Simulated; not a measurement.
# States across HfB₂/AlN/ZrN

The density of states of HfB₂/AlN/ZrN, layer by layer along the current (PBE). Dotted lines bound the barrier, the dashed one is the Fermi level; the scale's end colour stands for higher values too. The parts are HfB2 AlB2 (0001), AlN wurtzite (0001) and ZrN rock salt (111). To fit on one net, parts of the stack are strained in the plane by up to 3.2 %. Spin–orbit coupling is left out. The stack stands between vacuum, so its outermost layers are free surfaces.

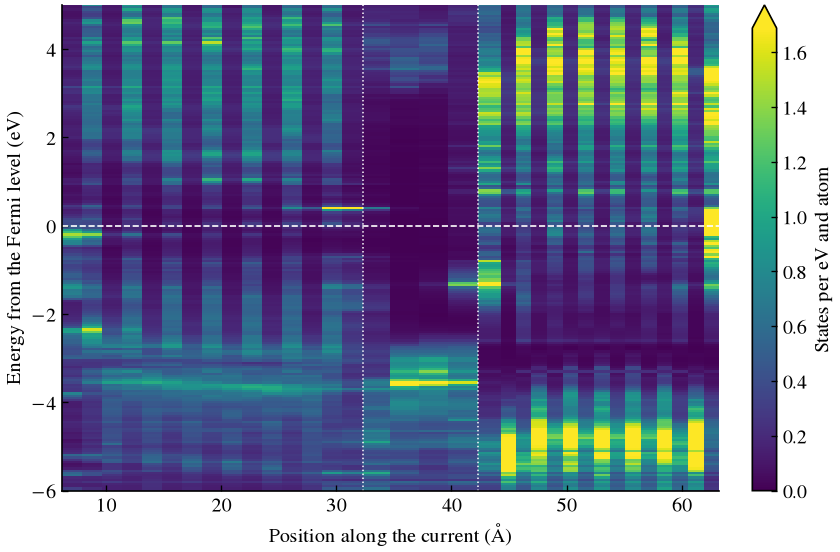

Within 0.15 eV of the Fermi level the layers inside the left electrode have 0.16 to 0.43 (Hf) and 0.033 to 0.070 (B) states per eV and atom and those inside the right one 0.091 to 0.17 (N) and 0.25 to 0.61 (Zr); the barrier's first layer has 0.042 (Al/N), its last one 0.044 (Al/N), and those between them 0.0042 to 0.0067. States of a metal reach a little way into an insulator beside it; here few of them are left in the middle.

Values given without a source come from calculations.

Cost of the run (SCF, transmission and DOS, PBE, Hf7Zr8Al4B16N11, 46 atoms, k-mesh 12×12×1, cutoff 420 eV): 3.2 min of wall time on 4 threads of Intel Xeon Platinum 8259CL at 2.50GHz (Skylake/Cascade Lake), shared host.
